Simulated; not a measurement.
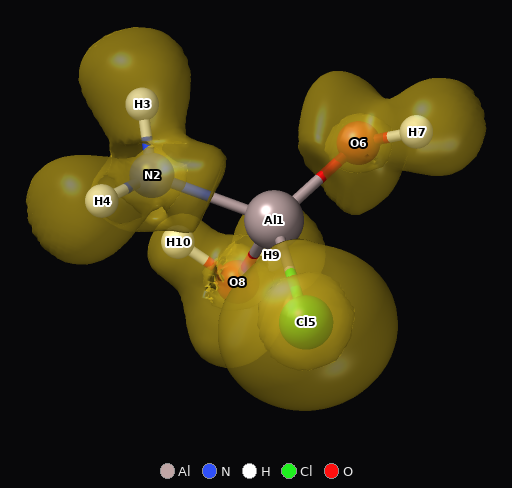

The picture shows: AlClH5NO2. Isosurface of the electron localisation function at 0.75 (yellow), seen from one side. Core shells and regions of very low density are left out.

Theory: RKS PBE-D4/def2-SVP.

Input

```
crystal:
  periodic: [false, false, false]
  atoms:
    - { symbol: Al, position_ang: [0.019383, 0.157381, 0.107339] }
    - { symbol: "N", position_ang: [-0.016895, 0.053052, 1.982294] }
    - { symbol: H, position_ang: [-0.892194, 0.191822, 2.49486] }
    - { symbol: H, position_ang: [0.742223, 0.508293, 2.502108] }
    - { symbol: Cl, position_ang: [1.811728, 0.758791, -0.816957] }
    - { symbol: O, position_ang: [-1.369733, -0.027898, -0.869264] }
    - { symbol: H, position_ang: [-2.246464, -0.308962, -0.567113] }
    - { symbol: O, position_ang: [0.590287, -2.677594, 0.756264] }
    - { symbol: H, position_ang: [-0.266914, -3.142276, 0.719135] }
    - { symbol: H, position_ang: [0.490378, -2.102509, 1.564133] }
basis:
  gaussian: { orbitals: def2-SVP }
hamiltonian:
  xc: pbe
  dispersion: d4
relax:
  f_tol: 0.03
  max_steps: 50
output:
  orbitals: {}
```

Run with:

```sh
dft run input.yaml --threads 2 --pin off --max-ram 3072MiB --backend cpu --events-out ev --progress --plain --runs-dir out
```

The fields are those of the run's last geometry, not of the input's.

Where are the electrons localised?

The surface consists of one region on Cl in which the atom's valence shell and bonds are merged, one joined region spread over several atoms (H, N), in which their bonds and any lone pairs are merged and two joined regions spread over several atoms (H, O), in which their bonds and any lone pairs are merged.

Values along some short contacts:
Al–O (1.73 Å): the ELF peaks at about 0.85 in the valence shell of O, 0.6 Å from its nucleus, and is about 0.35 at the midpoint. Al–N (1.86 Å): the ELF peaks at about 0.95 between the atoms: a polar covalent bond.

Timing: the PBE-D4/def2-SVP relaxation behind this (10 atoms in its input) needed 59 s of wall time on 2 threads of Arm Neoverse V1, with a peak memory of 0.15 GiB. The host was shared, so the time is rough. The program was a development build.
